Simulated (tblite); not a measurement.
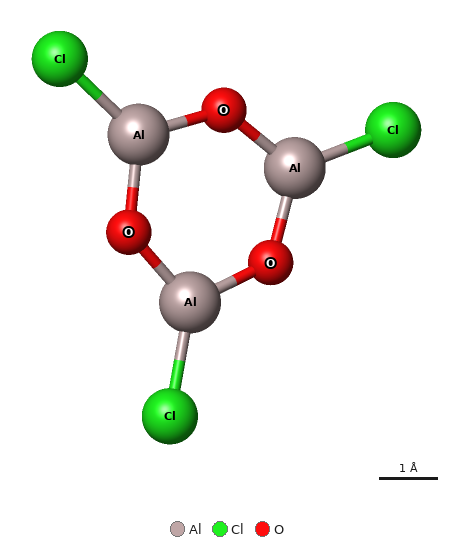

The structure (ball-and-stick view, seen at a tilt). Sticks mark near contacts. Bond lengths as drawn: Al–Cl 2.00 Å and Al–O 1.69 Å.

Property calculation of Al3Cl3O3

Al3Cl3O3 ((ClAlO)3 ring), computed with GFN2-xTB, U-SCC (tblite 0.8.0).

The geometry comes from this level: GFN2-xTB.

## Output
```
charge +0, 0 unpaired: E = -29.62834247 Eh, relative 0.0000 eV
charge +0, 2 unpaired: E = -29.49263721 Eh, relative 3.6927 eV
charge +0, 4 unpaired: E = -29.29039686 Eh, relative 9.1960 eV
```

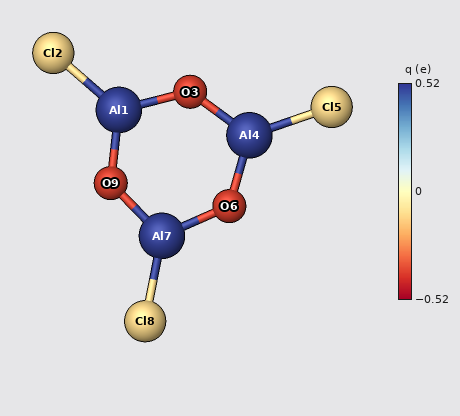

Mulliken charges, as the colour of each atom (ball-and-stick view, seen on its broad side; atoms are numbered from 1 in the order of the input). By element: Al +0.50, Cl −0.11 and O −0.38 e.

This output came from the following input.

## The input (calc.py)
```python
import json
import numpy as np
from tblite.interface import Calculator
from tblite.interface import symbols_to_numbers

symbols = list(map(str, np.loadtxt("start.xyz", skiprows=2, usecols=0, dtype=str, ndmin=1)))
numbers = np.array(symbols_to_numbers(symbols))
positions = np.loadtxt("start.xyz", skiprows=2, usecols=(1, 2, 3), ndmin=2) / 0.529177210903

def run(charge, uhf):
    calc = Calculator("GFN2-xTB", numbers, positions, charge=charge, uhf=uhf)
    calc.set("verbosity", 0)
    calc.add("spin-polarization", 1.0)
    return calc.singlepoint()

states = [[0, 0], [0, 2], [0, 4]]  # charge, unpaired electrons
runs = [run(q, n) for q, n in states]
e = np.array([x.get('energy') for x in runs])
for (q, n), x in zip(states, e):
    print(f"charge {q:+d}, {n} unpaired: E = {x:.8f} Eh, relative {(x - e[0]) * 27.211386:.4f} eV")
out = {k: np.asarray(runs[0].get(k)).tolist() for k in ("energy", "gradient", "charges", "dipole", "orbital-energies", "orbital-occupations")}
out.update(symbols=symbols, positions=(positions * 0.529177210903).tolist(), state_energies=e.tolist(), state_charges=[x.get("charges").tolist() for x in runs])
json.dump(out, open("results.json", "w"))
```

## File start.xyz
```
9
(ClAlO)3 ring
Al     0.244470     1.746530    -0.146540
Cl     0.529790     3.721730    -0.304710
O     -1.032610     1.017590     0.694720
Al    -1.379900    -0.626180     0.914110
Cl    -2.940870    -1.335770     1.947900
O     -0.224000    -1.585600     0.130930
Al     1.133580    -1.120170    -0.769230
Cl     2.418520    -2.386640    -1.635470
O      1.251020     0.568510    -0.831700
```

Run as:
```bash
python calc.py
```

## Summary

```csv
quantity,value
outcome,converged
total energy,−29.628342 hartree
basis functions,66
largest force,0.015 eV/Å
HOMO,−12.31 eV
LUMO,−8.70 eV
dipole moment,0.00 D
hardware,"1 thread of Intel Xeon @ 2.50GHz (Skylake/Cascade Lake), 64 GiB of memory available, shared host"
peak memory,0.066 GiB
```

Cost: the tblite run behind this (9 atoms in its input) needed 0.5 s (wall time) on one thread of Intel Xeon Platinum 8259CL (Skylake/Cascade Lake). The machine was shared with other jobs, which can slow a run.
